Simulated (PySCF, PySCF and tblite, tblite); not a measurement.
# C5H8F2O: a path driven as ring inversion, and NMR exchange, part 2 of 3

PySCF and tblite. Atoms count from 0. The steps go on from the part before.

### 12 Nudged elastic band, leg 3

Job settings and geometry (Å):

```
{"job": {"xc": "GFN2-xTB", "basis": "xTB", "kind": "neb"}, "charge": 0, "multiplicity": 1}
F      1.472392    -1.306949    -1.110765
C      1.060480    -0.833234     0.105983
F      1.834821    -1.505361     1.006427
C     -0.412917    -1.148173     0.321391
C     -1.233512    -0.158959    -0.502661
C     -0.943847     1.273629    -0.015541
O      0.234423     1.352083     0.764677
C      1.318406     0.682901     0.186603
H     -0.626455    -1.035448     1.385231
H     -0.608681    -2.177856     0.022135
H     -0.958690    -0.267038    -1.553564
H     -2.295188    -0.380720    -0.407021
H     -0.865519     1.957765    -0.873091
H     -1.733174     1.632933     0.646988
H      2.182570     0.874961     0.825352
H      1.526252     1.054615    -0.827590
```

Standard output:

```text
image   E - E0 / eV
  0       0.0000
  1       0.0720
  2       0.2035
  3       0.1361
  4       0.0130
  5      -0.0612
  6      -0.0941
```

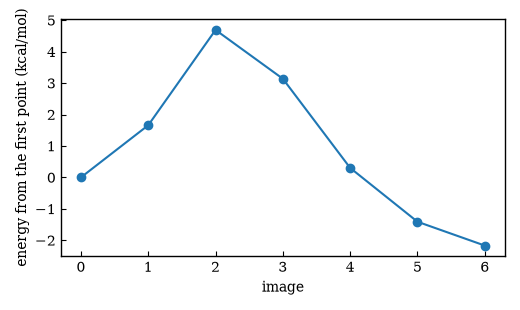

Energy along the band.

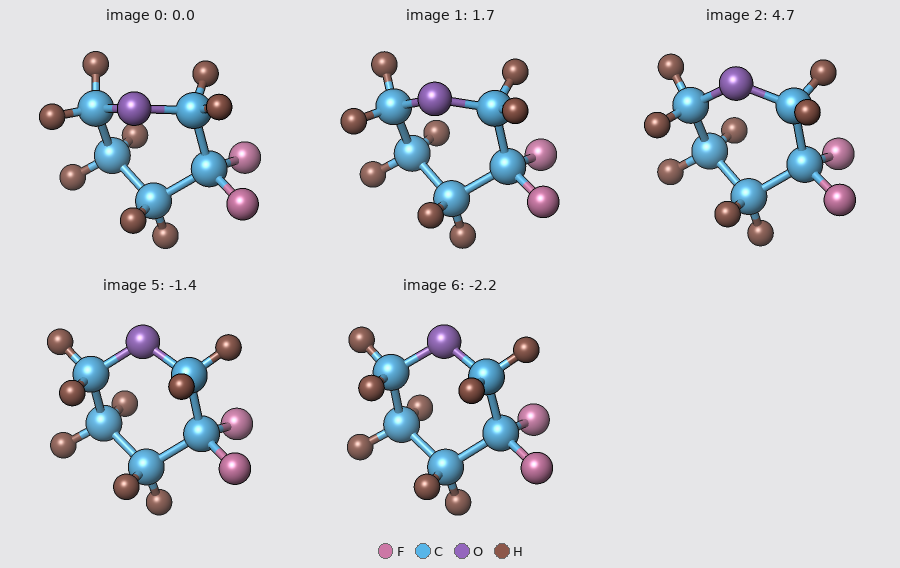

Images along the band, with energies in kcal/mol.

### 13 Saddle search, leg 3

Job settings and geometry (Å):

```
{"job": {"xc": "GFN2-xTB", "basis": "xTB", "kind": "saddle"}, "charge": 0, "multiplicity": 1}
F      1.386229    -1.300247    -1.145476
C      1.036616    -0.816050     0.088362
F      1.829035    -1.518294     0.952827
C     -0.428683    -1.115020     0.341445
C     -1.223753    -0.158055    -0.537744
C     -0.997755     1.261390    -0.034409
O      0.349914     1.610530     0.251541
C      1.396937     0.673165     0.164656
H     -0.644077    -0.950039     1.398405
H     -0.623955    -2.159446     0.095919
H     -0.894124    -0.261305    -1.573825
H     -2.288544    -0.383293    -0.492177
H     -1.365999     1.990491    -0.765796
H     -1.557952     1.402257     0.900959
H      2.005578     0.816560     1.066270
H      2.020534     0.907357    -0.710956
```

Standard output:

```text
step      E/eV     max force
  0    -770.70240   0.0401
  1    -770.70625   0.0866
  2    -770.70304   0.0208
  3    -770.70599   0.0314
  4    -770.70842   0.0446
  5    -770.71047   0.0494
  6    -770.71235   0.0271
  7    -770.71428   0.0828
  8    -770.71329   0.0110
  9    -770.71447   0.0289
 10    -770.71378   0.0083
 11    -770.71445   0.0092
 12    -770.71512   0.0132
 13    -770.71578   0.0132
 14    -770.71646   0.0132
 15    -770.71715   0.0132
 16    -770.71786   0.0092
 17    -770.71890   0.0201
 18    -770.72000   0.0234
 19    -770.72119   0.0234
 20    -770.72245   0.0234
 21    -770.72382   0.0151
 22    -770.72583   0.0379
 23    -770.72463   0.0105
 24    -770.72579   0.0163
 25    -770.72700   0.0175
 26    -770.72827   0.0132
 27    -770.73011   0.0258
 28    -770.73203   0.0272
 29    -770.73402   0.0272
 30    -770.73683   0.0409
 31    -770.73975   0.0257
 32    -770.74344   0.0712
 33    -770.74136   0.0131
 34    -770.74352   0.0246
 35    -770.74562   0.0244
 36    -770.74838   0.0243
 37    -770.75151   0.0771
 38    -770.74986   0.0110
 39    -770.75173   0.0234
 40    -770.75345   0.0310
 41    -770.75507   0.0165
 42    -770.75695   0.0477
 43    -770.75592   0.0075
 44    -770.75700   0.0140
 45    -770.75802   0.0201
 46    -770.75899   0.0109
 47    -770.76017   0.0308
 48    -770.75950   0.0059
 49    -770.76018   0.0097
 50    -770.76080   0.0135
 51    -770.76139   0.0073
 52    -770.76210   0.0194
 53    -770.76269   0.0245
 54    -770.76313   0.0249
 55    -770.76341   0.0194
 56    -770.76350   0.0040
lowest wavenumbers (cm-1): -92.1 63.7 307.8 330.3 353.8 400.2
```

Point group C1; 1 imaginary mode, 92i cm⁻¹, carried by F2, C3, F0, H8. It was not shown to link both ends.

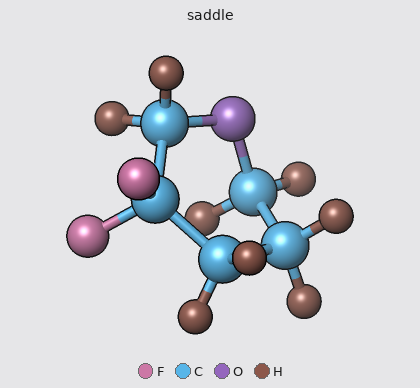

The saddle point.

### 14 Saddle search, leg 3

Job settings and geometry (Å):

```
{"job": {"xc": "GFN2-xTB", "basis": "xTB", "kind": "saddle"}, "charge": 0, "multiplicity": 1}
F      1.355658    -1.263031    -1.183384
C      1.038607    -0.810097     0.070198
F      1.856503    -1.531845     0.894431
C     -0.419847    -1.116905     0.348163
C     -1.230827    -0.167659    -0.524230
C     -0.998903     1.261734    -0.050970
O      0.347177     1.615133     0.236721
C      1.395816     0.675873     0.189687
H     -0.619587    -0.954081     1.407525
H     -0.614244    -2.161246     0.103134
H     -0.916449    -0.288131    -1.562827
H     -2.294741    -0.392893    -0.459749
H     -1.351126     1.969991    -0.810219
H     -1.571503     1.435193     0.871088
H      1.963663     0.799819     1.120510
H      2.059803     0.928143    -0.650075
```

Standard output:

```text
step      E/eV     max force
  0    -770.69511   0.0286
  1    -770.70208   0.0560
  2    -770.69836   0.0222
  3    -770.70204   0.0351
  4    -770.70514   0.0428
  5    -770.70774   0.0464
  6    -770.71001   0.0265
  7    -770.71227   0.0783
  8    -770.71111   0.0122
  9    -770.71245   0.0271
 10    -770.71369   0.0320
 11    -770.71492   0.0185
 12    -770.71649   0.0546
 13    -770.71560   0.0092
 14    -770.71653   0.0197
 15    -770.71750   0.0220
 16    -770.71854   0.0132
 17    -770.72003   0.0361
 18    -770.71914   0.0086
 19    -770.72001   0.0143
 20    -770.72093   0.0163
 21    -770.72191   0.0122
 22    -770.72334   0.0249
 23    -770.72489   0.0282
 24    -770.72656   0.0282
 25    -770.72832   0.0282
 26    -770.73094   0.0287
 27    -770.73363   0.0494
 28    -770.73647   0.0449
 29    -770.74027   0.0701
 30    -770.74399   0.0998
 31    -770.74795   0.0403
 32    -770.75141   0.1125
 33    -770.74983   0.0124
 34    -770.75207   0.0345
 35    -770.75079   0.0106
 36    -770.75206   0.0105
 37    -770.75325   0.0142
 38    -770.75438   0.0153
 39    -770.75543   0.0180
 40    -770.75643   0.0170
 41    -770.75773   0.0127
 42    -770.75927   0.0446
 43    -770.75842   0.0065
 44    -770.75931   0.0146
 45    -770.76014   0.0201
 46    -770.76093   0.0098
 47    -770.76184   0.0297
 48    -770.76133   0.0051
 49    -770.76185   0.0090
 50    -770.76231   0.0112
 51    -770.76272   0.0059
 52    -770.76313   0.0177
 53    -770.76340   0.0201
 54    -770.76349   0.0110
 55    -770.76351   0.0020
lowest wavenumbers (cm-1): -92.7 62.8 307.7 330.4 353.7 400.1
```

Point group C1; 1 imaginary mode, 93i cm⁻¹, carried by F2, C3, F0, H8. It was not shown to link both ends.

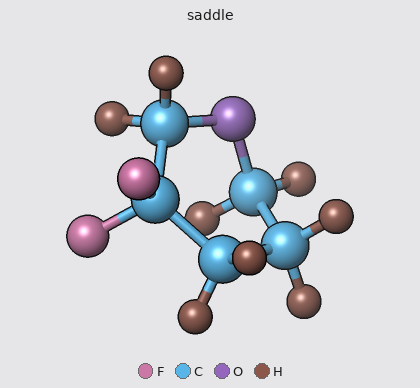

The saddle point.

### 15 Shieldings, start: PBE0/pcSseg-1

Job settings and geometry (Å):

```
{"job": {"kind": "nmr", "xc": "PBE0", "basis": "pcSseg-1", "pop": false}, "charge": 0, "multiplicity": 1}
F      1.856933    -1.751999    -0.051362
C      0.900390    -0.881483     0.397416
F      0.770040    -1.165398     1.723977
C     -0.416365    -1.130307    -0.326675
C     -1.393085    -0.006652     0.016013
C     -0.735944     1.341697    -0.275475
O      0.438408     1.514076     0.490526
C      1.413871     0.551904     0.206951
H     -0.808066    -2.103746    -0.027220
H     -0.209005    -1.151455    -1.398482
H     -2.308728    -0.111889    -0.565097
H     -1.641737    -0.055199     1.077542
H     -0.499013     1.422099    -1.347904
H     -1.389960     2.166949     0.009541
H      2.244706     0.735380     0.891333
H      1.769957     0.634969    -0.832495
```

Standard output:

```text
coarse grid: 13648 points
cycle   1  E = -469.5156315430  dE =  1.149e+00  |g| = 8.449e-01  |ddm| = 3.430e+00
cycle   2  E = -469.3838653020  dE =  1.318e-01  |g| = 1.252e+00  |ddm| = 1.393e+00
cycle   3  E = -469.6378910932  dE = -2.540e-01  |g| = 8.487e-02  |ddm| = 8.954e-01
cycle   4  E = -469.6390045757  dE = -1.113e-03  |g| = 4.389e-02  |ddm| = 8.323e-02
cycle   5  E = -469.6393951112  dE = -3.905e-04  |g| = 7.538e-03  |ddm| = 3.452e-02
cycle   6  E = -469.6394029767  dE = -7.866e-06  |g| = 3.388e-03  |ddm| = 7.090e-03
cycle   7  E = -469.6394050855  dE = -2.109e-06  |g| = 3.902e-04  |ddm| = 2.791e-03
final grid: 133432 points
cycle   8  E = -469.7127434150  dE = -5.304e-05  |g| = 1.209e-02  |ddm| = 3.179e-02
cycle   9  E = -469.7127139951  dE =  2.942e-05  |g| = 1.783e-02  |ddm| = 1.880e-02
cycle  10  E = -469.7127716963  dE = -5.770e-05  |g| = 1.122e-03  |ddm| = 1.130e-02
cycle  11  E = -469.7127719500  dE = -2.537e-07  |g| = 3.194e-04  |ddm| = 1.261e-03
cycle  12  E = -469.7127719701  dE = -2.008e-08  |g| = 8.665e-05  |ddm| = 3.334e-04
cycle  13  E = -469.7127719712  dE = -1.043e-09  |g| = 3.682e-05  |ddm| = 7.853e-05
cycle  14  E = -469.7127719714  dE = -1.997e-10  |g| = 4.673e-06  |ddm| = 2.625e-05
converged SCF energy = -469.7127719714

GIAO shielding tensors (ppm)
atom      isotropic    diamagn.    paramagn.     s11        s22        s33       span
  0 F      296.967     472.636    -175.669    188.190    338.828    363.885    175.695
  1 C       63.123     244.807    -181.684     44.131     54.757     90.482     46.350
  2 F      301.732     475.172    -173.440    231.882    303.698    369.615    137.733
  3 C      150.194     249.794     -99.601    141.227    149.127    160.226     18.999
  4 C      159.599     248.922     -89.323    148.194    160.811    169.791     21.597
  5 C      116.440     244.948    -128.508     92.262    104.618    152.441     60.179
  6 O      293.564     394.882    -101.317    257.011    297.389    326.293     69.282
  7 C      111.677     245.754    -134.077     90.086    101.965    142.981     52.895
  8 H       29.352      29.612      -0.260     25.568     27.732     34.755      9.187
  9 H       30.003      30.960      -0.957     26.725     28.473     34.811      8.085
 10 H       30.270      29.809       0.461     25.673     27.773     37.365     11.691
 11 H       29.670      30.452      -0.782     26.000     28.096     34.914      8.914
 12 H       28.401      29.739      -1.338     23.738     27.818     33.646      9.908
 13 H       27.585      28.498      -0.913     23.099     26.567     33.088      9.989
 14 H       27.418      27.796      -0.377     23.586     26.881     31.789      8.203
 15 H       28.171      29.564      -1.393     24.083     28.241     32.189      8.105
```

Run time: 21 s. Hardware: 1 thread of Intel Xeon Platinum 8488C, shared host; peak memory 0.88 GiB.

This run: HOMO -7.69 eV, LUMO 1.21 eV; dipole 2.67 D.

### 16 Shieldings, saddle of leg 1: PBE0/pcSseg-1

Job settings and geometry (Å):

```
{"job": {"kind": "nmr", "xc": "PBE0", "basis": "pcSseg-1", "pop": false}, "charge": 0, "multiplicity": 1}
F      1.552768    -1.183954    -1.087845
C      0.941439    -0.866153     0.100807
F      1.494984    -1.749785     0.987602
C     -0.558228    -1.158478    -0.031177
C     -1.448860     0.090036    -0.035612
C     -0.634062     1.314895    -0.436793
O      0.370287     1.526001     0.532549
C      1.383251     0.558067     0.491006
H     -0.836240    -1.822224     0.788570
H     -0.681536    -1.714159    -0.963092
H     -2.288932    -0.051977    -0.714070
H     -1.841244     0.271853     0.966199
H     -0.192752     1.187678    -1.435145
H     -1.248099     2.216570    -0.426591
H      1.823896     0.524488     1.491098
H      2.163327     0.857141    -0.227507
```

Standard output:

```text
coarse grid: 13648 points
cycle   1  E = -469.4963216729  dE =  1.134e+00  |g| = 8.641e-01  |ddm| = 3.432e+00
cycle   2  E = -469.3532390995  dE =  1.431e-01  |g| = 1.293e+00  |ddm| = 1.353e+00
cycle   3  E = -469.6242722261  dE = -2.710e-01  |g| = 7.751e-02  |ddm| = 8.605e-01
cycle   4  E = -469.6252000186  dE = -9.278e-04  |g| = 4.222e-02  |ddm| = 7.828e-02
cycle   5  E = -469.6255868171  dE = -3.868e-04  |g| = 6.579e-03  |ddm| = 3.314e-02
cycle   6  E = -469.6255938039  dE = -6.987e-06  |g| = 2.681e-03  |ddm| = 6.007e-03
final grid: 133432 points
cycle   7  E = -469.6989043112  dE = -4.546e-05  |g| = 1.234e-02  |ddm| = 2.941e-02
cycle   8  E = -469.6988713174  dE =  3.299e-05  |g| = 1.855e-02  |ddm| = 1.875e-02
cycle   9  E = -469.6989317508  dE = -6.043e-05  |g| = 9.083e-04  |ddm| = 1.169e-02
cycle  10  E = -469.6989319155  dE = -1.648e-07  |g| = 2.924e-04  |ddm| = 1.028e-03
cycle  11  E = -469.6989319347  dE = -1.917e-08  |g| = 5.254e-05  |ddm| = 2.849e-04
cycle  12  E = -469.6989319352  dE = -4.671e-10  |g| = 2.134e-05  |ddm| = 5.163e-05
converged SCF energy = -469.6989319352

GIAO shielding tensors (ppm)
atom      isotropic    diamagn.    paramagn.     s11        s22        s33       span
  0 F      246.065     475.044    -228.979    168.252    242.705    327.237    158.985
  1 C       62.718     244.090    -181.371     43.252     54.691     90.212     46.961
  2 F      266.745     473.255    -206.510    166.757    301.758    331.721    164.964
  3 C      150.268     247.926     -97.658    134.666    140.462    175.676     41.010
  4 C      162.352     247.851     -85.499    149.487    165.562    172.008     22.521
  5 C      121.533     246.388    -124.855    100.545    106.524    157.531     56.985
  6 O      308.952     395.390     -86.438    256.295    304.501    366.059    109.763
  7 C      107.125     242.454    -135.330     88.672     95.837    136.865     48.193
  8 H       29.119      29.646      -0.527     24.371     28.936     34.050      9.679
  9 H       29.080      29.756      -0.676     24.619     29.116     33.507      8.888
 10 H       30.127      29.597       0.530     25.257     27.979     37.144     11.887
 11 H       29.797      30.093      -0.297     25.686     27.934     35.770     10.085
 12 H       28.366      30.314      -1.948     24.962     26.862     33.272      8.310
 13 H       27.794      28.729      -0.934     23.300     26.676     33.407     10.106
 14 H       27.137      28.268      -1.131     23.150     27.540     30.722      7.572
 15 H       27.180      28.285      -1.105     22.469     28.044     31.027      8.558
```

It took 25 s on 1 thread of Intel Xeon Platinum 8488C, shared host; peak memory 0.85 GiB.

Key values: HOMO -7.59 eV, LUMO 1.26 eV; dipole 2.10 D.

Orbitals, density, ELF and potential are computed afterwards from the orbital file.

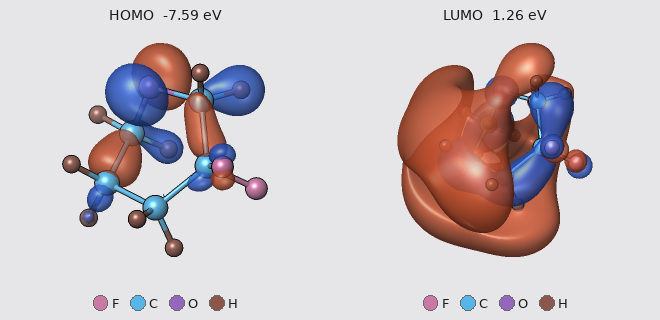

Frontier orbitals at PBE0/pcSseg-1; each surface holds 70 % of the orbital's density, blue and red mark the sign.

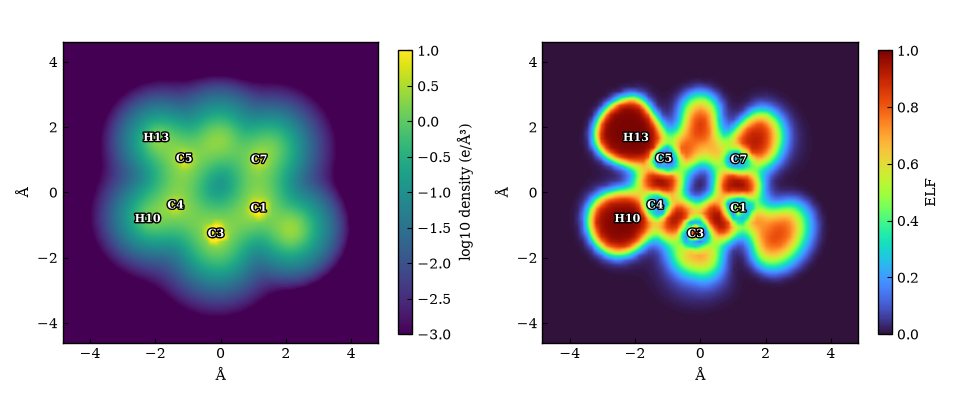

Density (left) and ELF (right) in a plane through or near 7 of the atoms.

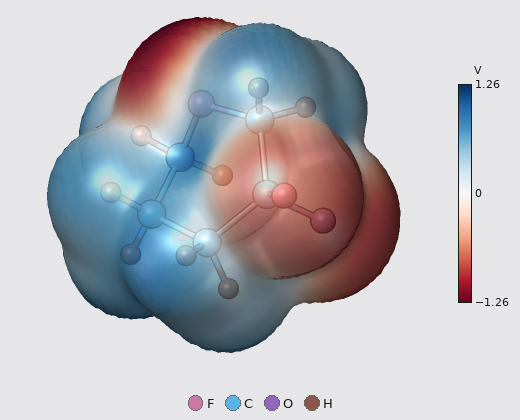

The potential that a unit positive charge feels on the 0.002 e/bohr³ surface, from -1.26 V near O6 to 0.92 V near H10.

### 17 Single-point energy, minimum 1: PBE0/pcSseg-1

Job settings and geometry (Å):

```
{"job": {"kind": "sp", "xc": "PBE0", "basis": "pcSseg-1", "pop": false}, "charge": 0, "multiplicity": 1}
F      1.877028    -1.754270    -0.235880
C      0.940515    -0.923077     0.306575
F      0.892861    -1.286319     1.625780
C     -0.416419    -1.139973    -0.347874
C     -1.338313    -0.002827     0.086063
C     -0.750324     1.339697    -0.389417
O      0.612091     1.233514    -0.757269
C      1.381012     0.547937     0.189143
H     -0.809443    -2.111311    -0.047561
H     -0.271428    -1.128695    -1.429084
H     -2.333414    -0.146616    -0.331803
H     -1.423010    -0.017471     1.174268
H     -1.249504     1.692157    -1.293580
H     -0.862794     2.102240     0.395074
H      1.305263     1.014062     1.182675
H      2.416306     0.595596    -0.153782
```

Standard output:

```text
coarse grid: 13648 points
cycle   1  E = -469.5101533656  dE =  1.140e+00  |g| = 8.450e-01  |ddm| = 3.437e+00
cycle   2  E = -469.3817035992  dE =  1.284e-01  |g| = 1.245e+00  |ddm| = 1.409e+00
cycle   3  E = -469.6316718344  dE = -2.500e-01  |g| = 8.134e-02  |ddm| = 9.155e-01
cycle   4  E = -469.6327055357  dE = -1.034e-03  |g| = 4.235e-02  |ddm| = 8.387e-02
cycle   5  E = -469.6330805851  dE = -3.750e-04  |g| = 7.321e-03  |ddm| = 3.560e-02
cycle   6  E = -469.6330883935  dE = -7.808e-06  |g| = 3.284e-03  |ddm| = 6.920e-03
cycle   7  E = -469.6330903221  dE = -1.929e-06  |g| = 3.839e-04  |ddm| = 2.710e-03
final grid: 133432 points
cycle   8  E = -469.7063620011  dE = -5.258e-05  |g| = 1.176e-02  |ddm| = 3.129e-02
cycle   9  E = -469.7063343409  dE =  2.766e-05  |g| = 1.730e-02  |ddm| = 1.917e-02
cycle  10  E = -469.7063892985  dE = -5.496e-05  |g| = 1.136e-03  |ddm| = 1.151e-02
cycle  11  E = -469.7063895528  dE = -2.542e-07  |g| = 3.070e-04  |ddm| = 1.285e-03
cycle  12  E = -469.7063895706  dE = -1.788e-08  |g| = 8.799e-05  |ddm| = 3.134e-04
cycle  13  E = -469.7063895717  dE = -1.048e-09  |g| = 3.542e-05  |ddm| = 8.049e-05
cycle  14  E = -469.7063895719  dE = -1.869e-10  |g| = 4.878e-06  |ddm| = 2.629e-05
converged SCF energy = -469.7063895719
```

It took 11 s on 1 thread of Intel Xeon Platinum 8488C, shared host; peak memory 0.63 GiB.

In short: HOMO -7.70 eV, LUMO 1.22 eV; dipole 2.31 D.

Single-point energy, saddle of leg 2: PBE0/pcSseg-1:

Job settings and geometry (Å):

```
{"job": {"kind": "sp", "xc": "PBE0", "basis": "pcSseg-1", "pop": false}, "charge": 0, "multiplicity": 1}
F      1.877585    -1.677922     0.238038
C      0.924267    -0.715300     0.428234
F      0.857516    -0.586046     1.790087
C     -0.414393    -1.207193    -0.112663
C     -1.359768    -0.039389    -0.437726
C     -0.816520     1.259267     0.155418
O      0.444774     1.567824    -0.400226
C      1.435606     0.587021    -0.188668
H     -0.844981    -1.868167     0.641472
H     -0.206134    -1.801937    -1.002601
H     -1.435531     0.088984    -1.518368
H     -2.356765    -0.234329    -0.045486
H     -1.452853     2.104569    -0.111154
H     -0.757399     1.190438     1.249963
H      2.216546     0.991452     0.470481
H      1.888050     0.340727    -1.156802
```

Standard output:

```text
coarse grid: 13648 points
cycle   1  E = -469.5037054441  dE =  1.138e+00  |g| = 8.558e-01  |ddm| = 3.445e+00
cycle   2  E = -469.3692231251  dE =  1.345e-01  |g| = 1.267e+00  |ddm| = 1.295e+00
cycle   3  E = -469.6287998020  dE = -2.596e-01  |g| = 7.893e-02  |ddm| = 8.226e-01
cycle   4  E = -469.6297701723  dE = -9.704e-04  |g| = 4.189e-02  |ddm| = 7.819e-02
cycle   5  E = -469.6301485768  dE = -3.784e-04  |g| = 6.554e-03  |ddm| = 3.256e-02
cycle   6  E = -469.6301553840  dE = -6.807e-06  |g| = 2.608e-03  |ddm| = 5.719e-03
final grid: 133432 points
cycle   7  E = -469.7020675081  dE = -4.613e-05  |g| = 1.275e-02  |ddm| = 3.152e-02
cycle   8  E = -469.7020324885  dE =  3.502e-05  |g| = 1.913e-02  |ddm| = 1.931e-02
cycle   9  E = -469.7020971546  dE = -6.467e-05  |g| = 9.998e-04  |ddm| = 1.194e-02
cycle  10  E = -469.7020973508  dE = -1.962e-07  |g| = 2.879e-04  |ddm| = 1.058e-03
cycle  11  E = -469.7020973685  dE = -1.769e-08  |g| = 5.869e-05  |ddm| = 2.725e-04
cycle  12  E = -469.7020973691  dE = -6.124e-10  |g| = 2.426e-05  |ddm| = 6.180e-05
converged SCF energy = -469.7020973691
```

Run time: 9.8 s. Hardware: 1 thread of Intel Xeon Platinum 8488C, shared host; peak memory 0.63 GiB.

In short: HOMO -7.53 eV, LUMO 1.19 eV; dipole 2.05 D.

[end of part 2 of 3]
